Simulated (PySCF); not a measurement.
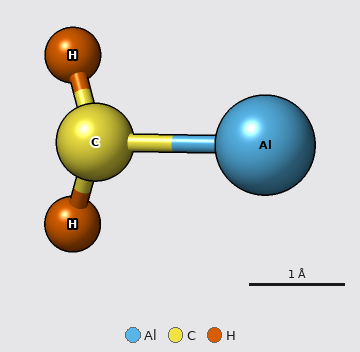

*The starting structure (ball-and-stick view, seen at a tilt). Sticks mark near contacts.*

**CH2Al (charge +1): geometry relaxation**

CH2Al, charge +1, SMILES [CH2]=[Al+], computed with PBE0-D3(BJ)/def2-SVP geometry optimisation, gas phase (PySCF 2.14.0).

The input:
```
{"job": {"xc": "PBE0", "basis": "def2-SVP", "d3": "d3bj", "grid": 1, "kind": "geom"}, "charge": 1, "multiplicity": 1}
Al     0.734983    -0.697350    -0.035361
C      0.457696    -1.820893     1.503051
H     -0.581824    -2.182441     1.611436
H      0.739249    -1.343704     2.459812
```

The first line tells a small driver script what to run in PySCF; the rest is the geometry in Å.

Launch command:
```bash
OMP_NUM_THREADS=1 python <driver script> task.json out
```

Output:
```
step   0  E = -281.05039555  max force = 0.010131
step   1  E = -281.05114687  max force = 0.003926
step   2  E = -281.05133327  max force = 0.000895
step   3  E = -281.05134272  max force = 0.000070
optimisation converged
```

Trajectory as extended XYZ (Å, eV, eV/Å), 4 frames, from step=0 to step=3:
```
4
Properties=species:S:1:pos:R:3:forces:R:3 step=0 energy=-7647.77080
Al    0.7350   -0.6974   -0.0354    0.0969   0.3713  -0.5210
C     0.4577   -1.8209    1.5030   -0.0610  -0.3619   0.4418
H    -0.5818   -2.1824    1.6114   -0.1438  -0.0855  -0.0460
H     0.7392   -1.3437    2.4598    0.1080   0.0761   0.1252
4
Properties=species:S:1:pos:R:3:forces:R:3 step=1 energy=-7647.79125
Al    0.7374   -0.6753   -0.0590    0.0475   0.1286  -0.2019
C     0.4532   -1.8207    1.5157   -0.0489  -0.0788   0.1582
H    -0.5867   -2.1979    1.6124    0.0191  -0.0135   0.0342
H     0.7496   -1.3455    2.4746   -0.0177  -0.0363   0.0095
4
Properties=species:S:1:pos:R:3:forces:R:3 step=2 energy=-7647.79632
Al    0.7387   -0.6525   -0.0825    0.0066   0.0354  -0.0460
C     0.4482   -1.8101    1.5185   -0.0016  -0.0428   0.0449
H    -0.5800   -2.2147    1.6246    0.0038   0.0071   0.0044
H     0.7495   -1.3581    2.4865   -0.0089   0.0004  -0.0033
4
Properties=species:S:1:pos:R:3:forces:R:3 step=3 energy=-7647.79658
Al    0.7397   -0.6497   -0.0879    0.0010   0.0002  -0.0026
C     0.4491   -1.8107    1.5203   -0.0023   0.0033   0.0012
H    -0.5780   -2.2176    1.6268   -0.0013  -0.0036  -0.0008
H     0.7462   -1.3567    2.4885    0.0026   0.0001   0.0022
```

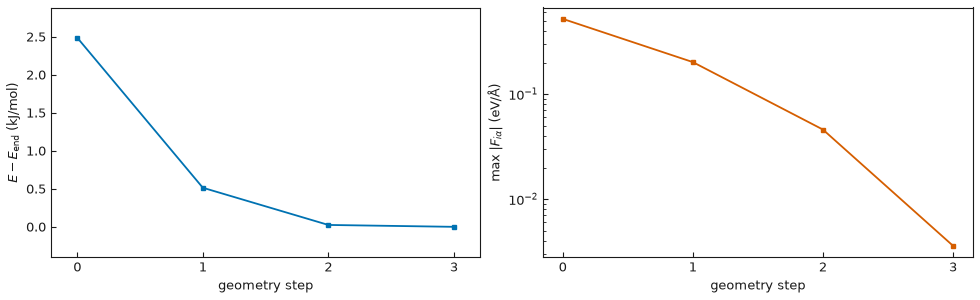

*Progress of the relaxation, step by step (steps are counted from 0).*

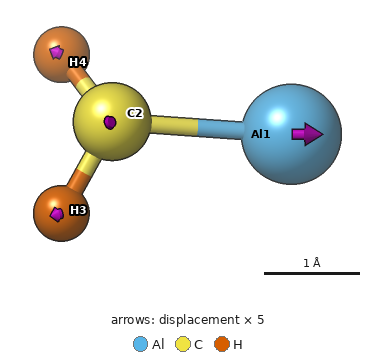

*The starting structure with the displacements as pink arrows, magnified 5 times (ball-and-stick view, seen at a tilt). The two geometries are laid on each other by the best rigid fit.*

The energy falls by 2.49 kJ/mol in 3 geometry steps. Largest force component: 0.52 eV/Å at the start, 0.0036 eV/Å at the end. Al1 moves most after the best rigid fit: 0.069 Å. Largest moves by element: Al 0.069 Å, H 0.030 Å, C 0.024 Å. Among the contacts that change: Al1–C2 1.925 → 2.005 Å. (Atoms are counted from 1 in the order of the input.)

Summary:

- outcome: converged
- total energy: −281.051343 hartree
- point group: Cs
- hardware: 1 CPU thread, shared host
- wall time: 1.4 s
- peak memory: 0.42 GiB

Hardware used: one thread of Arm Neoverse V2. The machine was shared with other jobs.
